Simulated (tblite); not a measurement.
# CH₉BN₂Si: relaxed scan

The run: relaxed scan of CH₉BN₂Si. Method and program: GFN2-xTB relaxed scan under a harmonic restraint, gas phase (tblite 0.8.0).

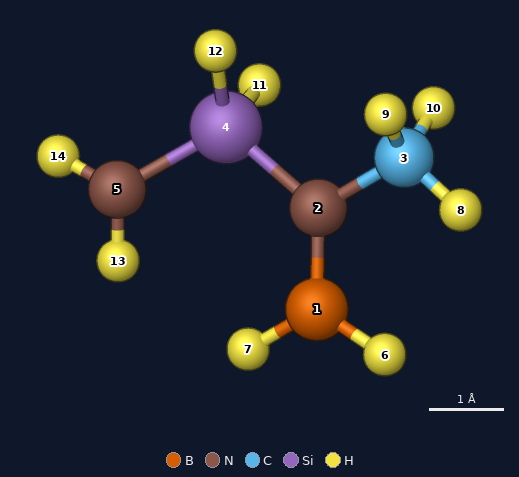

Fig. 1: The structure (ball-and-stick view, seen at a tilt; atoms are numbered from 1 in the order of the input).

### Input
```
{"job": {"xc": "GFN2-xTB", "basis": "xTB", "coordinate": [["t", [13, 3, 12, 4], 0.3333333333333333], ["t", [3, 12, 13, 4], 0.3333333333333333], ["t", [12, 13, 3, 4], 0.3333333333333333]], "kind": "drive"}, "charge": 0, "multiplicity": 1}
B     -0.706051     0.935203    -1.208666
N     -0.538879     0.024082    -0.173682
C     -1.687169    -0.648992     0.404005
Si     0.980810    -0.495282     0.534052
N      2.165657     0.705205     0.229036
H     -1.784718     1.176976    -1.605224
H      0.229437     1.450834    -1.690796
H     -2.602182    -0.331163    -0.091052
H     -1.768721    -0.422556     1.469176
H     -1.591446    -1.732037     0.297916
H      1.249224    -1.842599    -0.005946
H      0.817650    -0.548113     1.990427
H      2.112062     1.219250    -0.635026
H      3.123649     0.508718     0.463612
```

The first line tells a small driver script what to run in tblite; the rest is the geometry in Å.

Launched with:
```bash
OMP_NUM_THREADS=1 python <driver script> task.json out
```

### Output
```
point  coordinate     E/eV
  0    -17.600     -424.63896
  1    -11.800     -424.62972
  2     -6.000     -424.62070
  3     -0.100     -424.61425
  4      5.800     -424.61266
  5     11.700     -424.61478
  6     17.500     -424.63119
  7     23.100     -424.63413
```

### Results in brief

```json
{"quantity": "outcome", "value": "converged"}
{"quantity": "hardware", "value": "1 CPU thread, shared host"}
{"quantity": "peak memory", "value": "0.19 GiB"}
```

Cost: the tblite run behind this (14 atoms in its input) took 0.47 s of wall time on one thread of Arm Neoverse V2. The machine was shared with other jobs.
